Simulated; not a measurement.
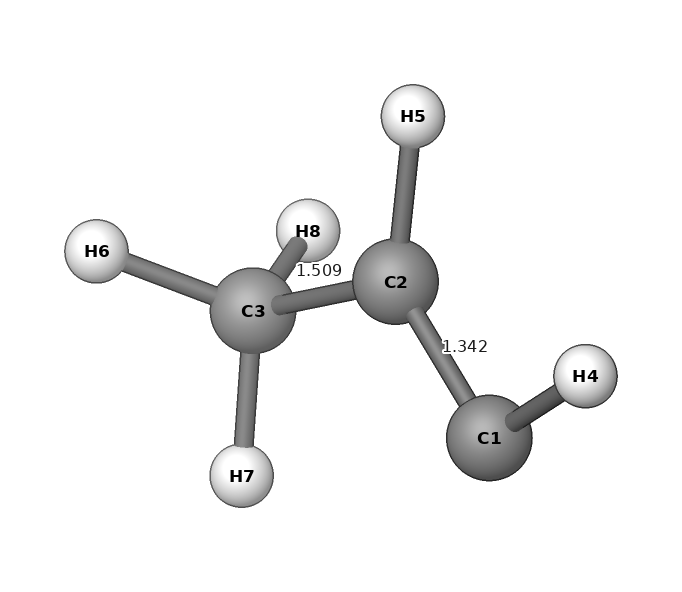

Bond lengths are marked in Å; every bond is drawn as one stick. The species has charge −1 and is a spin singlet. The geometry was computed by an optimisation with PBE0-D4/def2-TZVPD. No frequency run is at hand to confirm it as a minimum.

Question: Which of the marked bonds are single, double, triple or aromatic?

Answer: C1–C2 double; C2–C3 single. This is one Lewis structure.

Question: Write the SMILES.

Answer: [H]/[C-]=C/C

The PBE0-D4/def2-TZVPD relaxation behind this (8 atoms in its input) took 19 s of wall time on 2 threads of Intel Xeon 6975P-C. The host was shared, so the time is rough. The program was a development build.
